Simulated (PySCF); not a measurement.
C5H14SSi2: NMR shielding calculation

- system: C5H14SSi2, SMILES C=C[Si@H](C)S[SiH](C)C
- method: GIAO wB97X-D/6-31G* NMR shielding, non-relativistic, gas phase (PySCF 2.14.0)

The geometry comes from this level: GFN2-xTB. Figures and captions count atoms from 1; the log counts them from 0 in places.

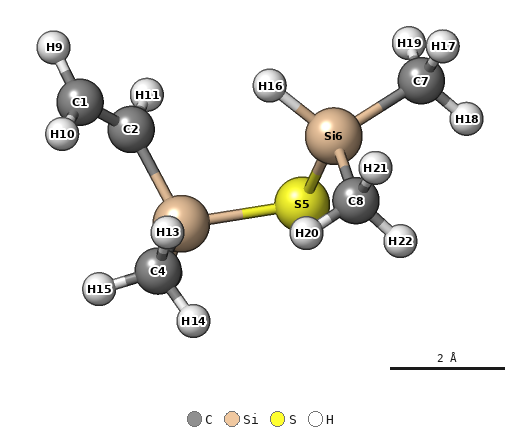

Figure 1. The structure (ball-and-stick view, seen at a tilt; atoms are numbered from 1 in the order of the input). Bond lengths as drawn: C–C 1.32 Å, C–H 1.08 to 1.09 Å, C–Si 1.88 to 1.90 Å, H–Si 1.46 to 1.47 Å and S–Si 2.16 to 2.17 Å.

### Input
```
{"job": {"xc": "wB97X-D", "basis": "6-31G*", "kind": "nmr", "pop": false}, "charge": 0, "multiplicity": 1}
C      3.027610    -1.171475     0.298557
C      2.129155    -1.399644    -0.646882
Si     1.218207    -0.073873    -1.628873
C      1.595107     1.659169    -0.952093
S     -0.898735    -0.508369    -1.550494
Si    -1.447580    -0.266922     0.531695
C     -2.964038    -1.369854     0.800655
C     -1.869793     1.553990     0.874082
H      3.513109    -1.967654     0.842654
H      3.325377    -0.171666     0.570489
H      1.871234    -2.427554    -0.874032
H      1.492706    -0.182957    -3.060188
H      1.436164     1.708424     0.122102
H      0.959998     2.407366    -1.417257
H      2.626572     1.933582    -1.149601
H     -0.308168    -0.703272     1.347063
H     -3.336759    -1.279265     1.816179
H     -3.767636    -1.097821     0.122374
H     -2.728072    -2.414250     0.622358
H     -1.013940     2.204551     0.721660
H     -2.210221     1.689695     1.896163
H     -2.660708     1.897182     0.212330
```

The first line tells a small driver script what to run in PySCF; the rest is the geometry in Å.

Hardware: 1 CPU thread, shared host.

Launch command:
```bash
OMP_NUM_THREADS=1 python <driver script> task.json out
```

### Log
```
coarse grid: 18984 points
cycle   1  E = -1176.0976040111  dE =  5.609e-01  |g| = 4.577e-01  |ddm| = 3.944e+00
cycle   2  E = -1176.1361017139  dE = -3.850e-02  |g| = 2.959e-01  |ddm| = 8.027e-01
cycle   3  E = -1176.1601992550  dE = -2.410e-02  |g| = 2.584e-02  |ddm| = 3.231e-01
cycle   4  E = -1176.1604627192  dE = -2.635e-04  |g| = 8.600e-03  |ddm| = 5.296e-02
cycle   5  E = -1176.1604851200  dE = -2.240e-05  |g| = 2.237e-03  |ddm| = 1.240e-02
cycle   6  E = -1176.1604869177  dE = -1.798e-06  |g| = 7.410e-04  |ddm| = 3.933e-03
final grid: 166848 points
cycle   7  E = -1176.0686608356  dE = -1.067e-04  |g| = 7.507e-03  |ddm| = 3.415e-02
cycle   8  E = -1176.0686676132  dE = -6.778e-06  |g| = 6.056e-03  |ddm| = 1.242e-02
cycle   9  E = -1176.0686773862  dE = -9.773e-06  |g| = 3.446e-04  |ddm| = 5.711e-03
cycle  10  E = -1176.0686774305  dE = -4.421e-08  |g| = 2.629e-04  |ddm| = 8.031e-04
cycle  11  E = -1176.0686774484  dE = -1.795e-08  |g| = 3.965e-05  |ddm| = 2.689e-04
cycle  12  E = -1176.0686774491  dE = -7.187e-10  |g| = 1.509e-05  |ddm| = 9.053e-05
```

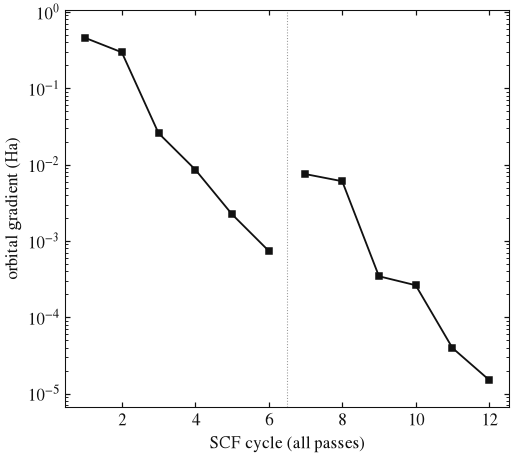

Figure 2. Convergence of the self-consistent field: orbital gradient against the SCF cycle. The dotted line marks the change from a coarse to the final integration grid. The first 6 cycles use a coarse grid, the final grid takes over at cycle 7, and the field converges after 12 cycles in all.

```
converged SCF energy = -1176.0686774491

GIAO shielding tensors (ppm)
atom      isotropic    diamagn.    paramagn.     s11        s22        s33       span
  0 C       67.827     257.458    -189.631    -46.376     70.826    179.032    225.408
  1 C       66.842     257.223    -190.381    -34.341     56.665    178.203    212.544
  2 Si     412.225     883.409    -471.185    366.518    424.005    446.152     79.635
  3 C      197.131     254.297     -57.166    191.928    195.567    203.898     11.970
  4 S      784.763    1062.436    -277.673    758.002    781.334    814.953     56.952
  5 Si     409.438     883.286    -473.847    363.760    427.531    437.024     73.265
  6 C      196.089     251.330     -55.241    187.869    196.473    203.925     16.056
  7 C      192.541     253.205     -60.664    184.171    190.907    202.544     18.374
  8 H       26.335      29.360      -3.025     23.354     25.813     29.837      6.484
  9 H       26.694      33.728      -7.035     23.218     25.470     31.393      8.175
 10 H       26.254      30.470      -4.216     23.918     25.733     29.112      5.194
 11 H       27.201      30.056      -2.856     23.432     25.008     33.162      9.730
 12 H       32.164      35.246      -3.082     28.705     31.092     36.695      7.990
 13 H       32.207      31.992       0.215     27.913     30.633     38.075     10.161
 14 H       32.251      30.514       1.736     27.497     28.932     40.323     12.827
 15 H       27.444      35.178      -7.734     23.577     27.642     31.114      7.537
 16 H       32.474      29.919       2.555     27.639     29.545     40.237     12.598
 17 H       32.076      30.152       1.923     27.676     30.470     38.081     10.404
 18 H       32.163      30.777       1.386     27.083     30.446     38.960     11.877
 19 H       32.311      33.719      -1.408     26.705     32.001     38.227     11.521
 20 H       32.472      31.209       1.263     27.818     29.339     40.258     12.440
 21 H       32.111      31.469       0.642     28.568     29.874     37.891      9.323
```

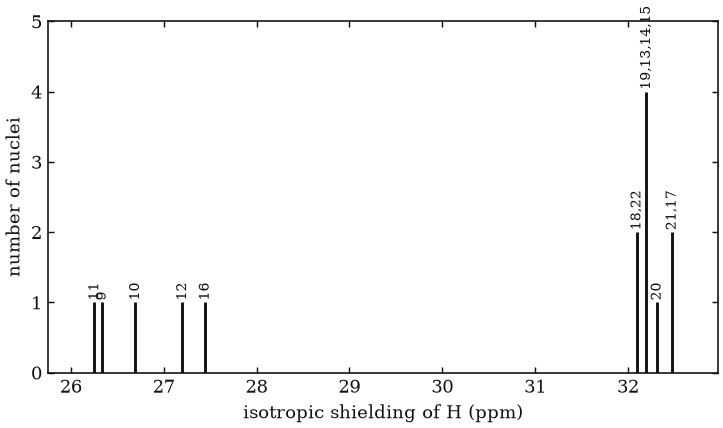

Figure 3. Isotropic shieldings of the hydrogen nuclei in this fixed geometry, labelled by atom number; shielding grows to the right, so chemical shift grows to the left. The least shielded is H11 (26.3 ppm), the most shielded H17 (32.5 ppm).

### Summary

- outcome: converged
- total energy: −1176.068677 hartree
- HOMO: −8.53 eV
- LUMO: 1.68 eV
- dipole moment: 2.50 D
- isotropic shielding, C: 66.8 to 197.1 ppm
- isotropic shielding, Si: 409.4 to 412.2 ppm
- isotropic shielding, S: 784.8 ppm
- isotropic shielding, H: 26.3 to 32.5 ppm
- wall time: 28 s
- peak memory: 0.84 GiB

Hardware: one thread of Arm Neoverse V2. The machine was shared with other jobs.
